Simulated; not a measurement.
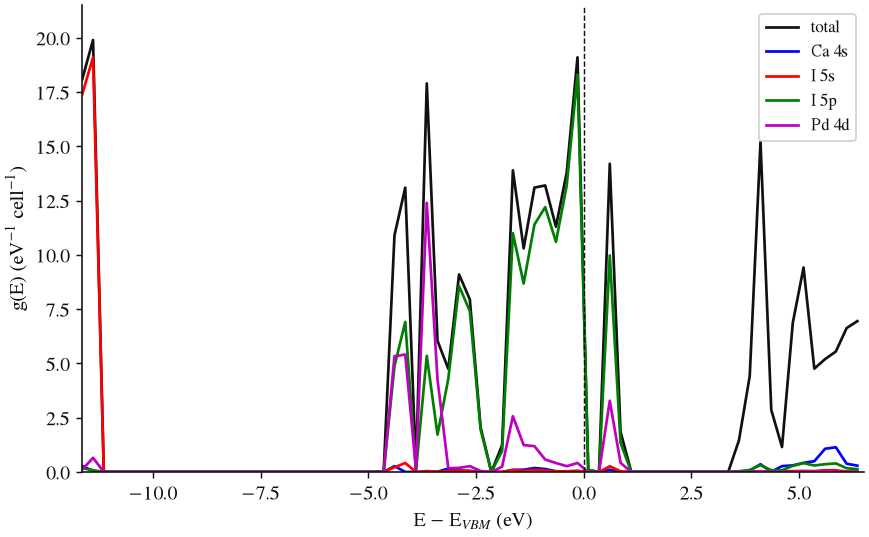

Density of states. Energies are counted from the top of the valence band. The partial curves are projected on Löwdin-orthogonalised atomic shells; they sum to less than the total at higher energies, where shells without a projector contribute.

System: CaPdI₆, space group R-3, 8 atoms in the cell, a structure borrowed from another compound.

```cif
data_structure
_symmetry_space_group_name_H-M 'P 1'
_symmetry_Int_Tables_number 1
_cell_length_a 7.3405
_cell_length_b 7.3405
_cell_length_c 8.0792
_cell_angle_alpha 62.981
_cell_angle_beta 90.000
_cell_angle_gamma 60.000
_cell_volume 320.98
loop_
_atom_site_label
_atom_site_type_symbol
_atom_site_fract_x
_atom_site_fract_y
_atom_site_fract_z
_atom_site_occupancy
Ca1 Ca 0.50000 0.00000 0.50000 1
I1 I 0.24900 0.84600 0.79000 1
I2 I 0.90500 0.45900 0.79000 1
I3 I 0.63600 0.11500 0.79000 1
I4 I 0.75100 0.15400 0.21000 1
I5 I 0.09500 0.54100 0.21000 1
I6 I 0.36400 0.88500 0.21000 1
Pd1 Pd 0.00000 0.00000 0.00000 1
```

Method: DFT with PBEsol, PAW plane waves, no spin polarisation, 6×6×6 k mesh.

Q: Metal or insulator, going by the density of states?

A: There is a gap; over the k points computed it is 0.51 eV.

Q: Where is the centre of the Pd 4d band?

A: Over the range shown, the centre of the Pd 4d weight lies 3.1 eV below the valence-band top, and about 90 % of the shell is filled.

Q: Which states form the band edges?

A: By projected weight, the top eV of the valence band is I 5p almost alone; the bottom eV of the conduction band is I 5p (75 %) and Pd 4d (25 %).

The structure was built from a prototype or by substitution, so it need not be a known phase. Spin-orbit coupling is left out, which matters for I.

Run time: the run behind this (8 atoms in its input) needed 1.8 min of wall time on one thread (processor not recorded). The program was a development build.
